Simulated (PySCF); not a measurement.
## Electronic structure of C5H6NS (SMILES N#C[C]1CCCS1) (doublet) in real space

```xyz
13

N     3.6770    0.4247    0.0699
C     2.5185    0.4174    0.0237
C     1.1539    0.3778   -0.0237
C     0.3211   -0.7462    0.5083
C    -1.0181   -0.6546   -0.2199
C    -1.3593    0.8248   -0.2935
S     0.2167    1.6709   -0.6858
H     0.8155   -1.7064    0.3502
H     0.1743   -0.6200    1.5890
H    -0.9135   -1.0580   -1.2292
H    -1.8008   -1.2097    0.2972
H    -2.0812    1.0687   -1.0692
H    -1.7086    1.2109    0.6653
```

Geometry: GFN2-xTB.

Computed with UKS B3LYP, pcH-1 on C H N S, non-relativistic, mean-field spin-orbit, GIAO in PySCF.

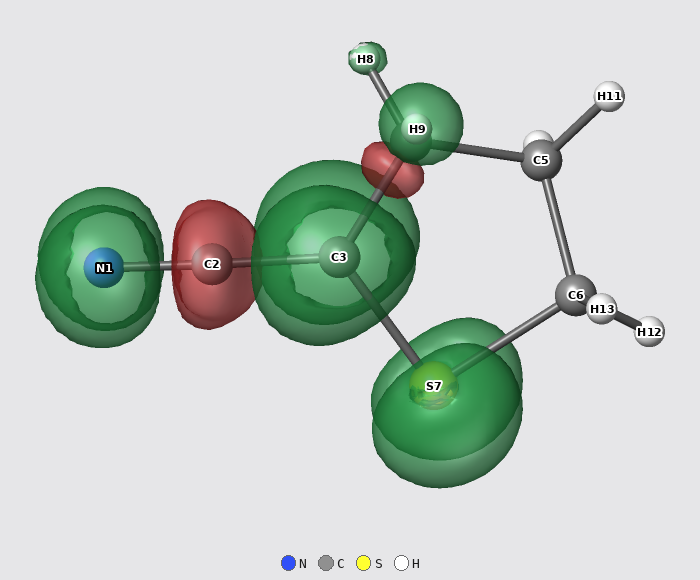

Figure 1. Isosurfaces of the spin density (α minus β) at +0.02 (green) and −0.02 e/Å³ (red), seen across its widest extent.

**Which atoms carry the spin?**

The unpaired spin (1 electron) lies mostly on C3 (about 0.4), N1 (about 0.3) and S7 (about 0.2), in electrons by Hirshfeld's partition.

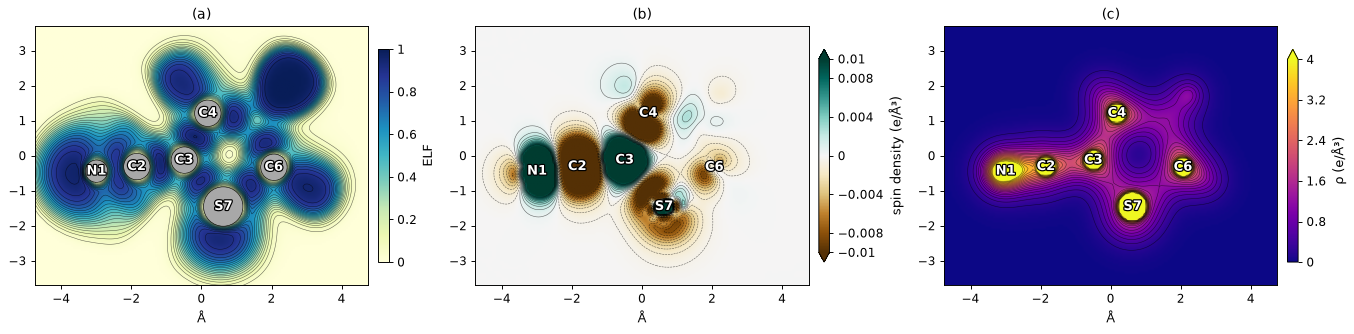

Figure 2. (a) ELF; (b) spin density; (c) total electron density on the plane of atoms C2, C3 and S7. Grey discs cover the atomic cores in the ELF map.

**Interpret the plot.**

- Atoms in the plane: N, C and S.
- C–N (1.16 Å): ρ at the midpoint is about 3.5 e/Å³; the ELF peaks at about 0.85 between the atoms: a short, multiple covalent bond.
- C–C (1.37 Å): ρ at the midpoint is about 2.1 e/Å³; the ELF peaks at about 0.95 between the atoms (localised, covalent bonding).
- C–S (1.73 Å): ρ at the midpoint is about 1.4 e/Å³; the ELF peaks at about 0.90 between the atoms (a covalent bond).
- C–C (1.50 Å): the density is about 1.7 e/Å³ at the midpoint; the ELF peaks at about 0.95 between the atoms; a shared electron pair.
- C–S (1.83 Å): ρ is about 1.2 e/Å³ halfway; the ELF peaks at about 0.90 between the atoms, as expected for localised, covalent bonding.
- The ELF also peaks beside S7 and N1, away from the bonds: non-bonding electrons, paired or unpaired.

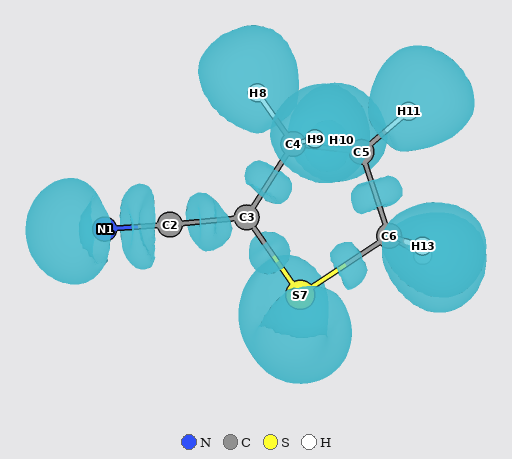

Figure 3. Isosurface of the ELF at 0.8 (cyan), seen at a tilt. Core shells and regions of very low density are left out.

**Describe the localisation domains.**

The ELF exceeds this value in four regions between bonded C–C atoms (shared pairs), one region between bonded C–N atoms (shared pairs), two regions between bonded C–S atoms (shared pairs), six regions around hydrogen nuclei, one lobe on N, pointing away from the bonds (non-bonding electrons) and one lobe on S, pointing away from the bonds (non-bonding electrons, which may merge into one lobe).

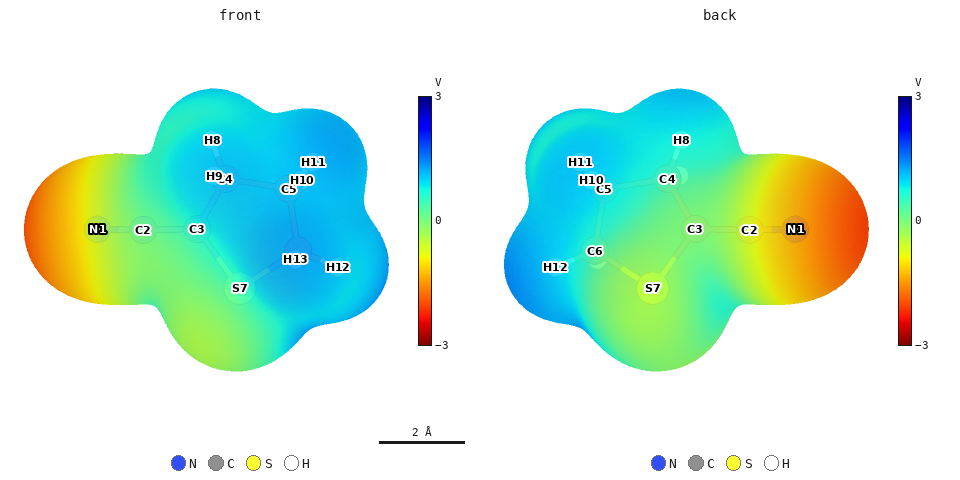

Figure 4. The electrostatic potential painted on the density surface at 0.002 e/bohr³, seen from the front and from behind; the colour scale runs from red (negative) to blue (positive).

**Describe the electrostatic potential map.**

The most negative region (about −2.0 V) lies over N1, the most positive (about +1.4 V) over H12. N1 is a likely acceptor of a hydrogen bond.

The PySCF run behind this (13 atoms in its input) took 56 s (wall time) on one thread of Arm Neoverse V2, with a peak memory of 0.88 GiB. The host was shared with other jobs.
